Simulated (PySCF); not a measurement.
## Electronic structure of C$_{3}$H$_{5}$ClSi (SMILES Cl[C@H]1C=C[SiH2]1) in real space

Input file:

```
{"job": {"kind": "nmr", "xc": "PBE0", "basis": "pcSseg-1"}, "charge": 0, "multiplicity": 1}
Cl    -0.484396     2.227972    -0.988888
C     -0.238596     0.955531     0.250440
C     -1.143550    -0.219489     0.047245
C     -0.325649    -1.259595    -0.143331
Si     1.266875    -0.247495    -0.027701
H     -0.364311     1.456950     1.209140
H     -2.221768    -0.181525     0.054974
H     -0.612292    -2.287083    -0.296307
H      2.132192    -0.443456     1.132637
H      2.000378     0.002843    -1.260736
```

Run with:

```sh
OMP_NUM_THREADS=1 python probes_run.py task.json out
```

Geometry: GFN2-xTB.

The calculation used PySCF, PBE0/pcSseg-1, SCF density, gas phase, non-relativistic.

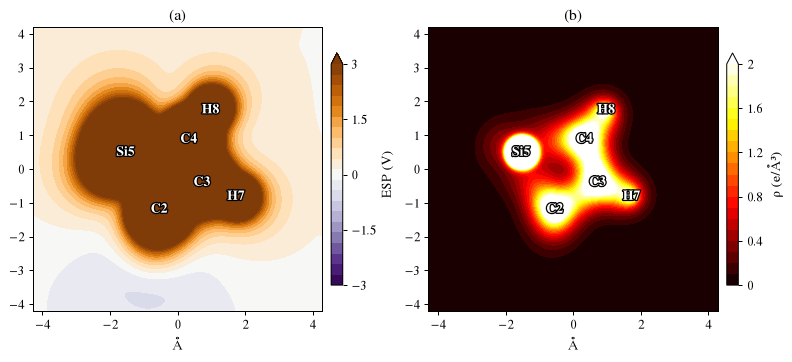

Figure 1. (a) electrostatic potential; (b) total electron density on the plane of atoms C3, C2 and Si5.

What does the map show?

Answer.
- The plane passes through C, Si and H nuclei.
- C–C (1.34 Å): ρ is about 2.3 e/Å³ halfway.
- C–Si (1.89 Å): ρ at the midpoint is about 0.89 e/Å³.
- C–H (1.08 Å): the density is about 2 e/Å³ at the midpoint.
- C–C (1.50 Å): the density is about 1.7 e/Å³ at the midpoint.
- C–Si (1.95 Å): ρ is about 0.85 e/Å³ halfway.
- In this plane, outside the dense part of the molecule, the potential is most negative (−0.4 V) near Cl1, which lies off the plane.

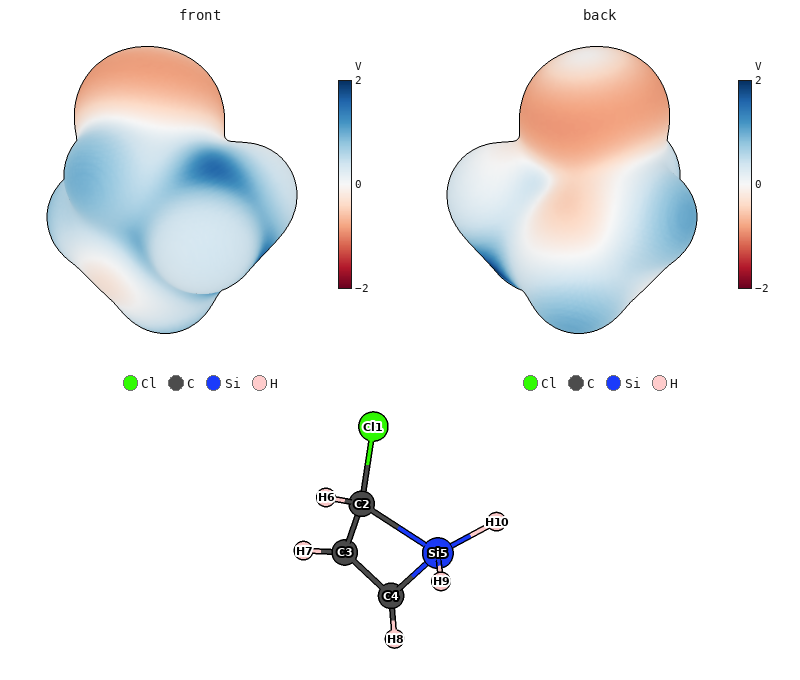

Figure 2. The molecular electrostatic potential painted on the density surface at 0.002 e/bohr³, seen from the front and from behind; red is negative and blue positive. The bare structure is drawn below in the same view.

Which sites attract a positive test charge, and which a negative one?

Answer. A positive charge is drawn to the negative regions and a negative charge to the positive ones. The most negative region (about −0.9 V) lies over Cl1, the most positive (about +1.7 V) over Si5.

What dipole moment does the calculation give?

Answer. Its dipole moment is 2.24 D.

The PBE0/pcSseg-1 NMR shielding run behind this (10 atoms in its input) took 19 s of wall time on one thread of Intel Xeon Platinum 8259CL, with a peak memory of 0.59 GiB. The host was shared, so the time is rough.
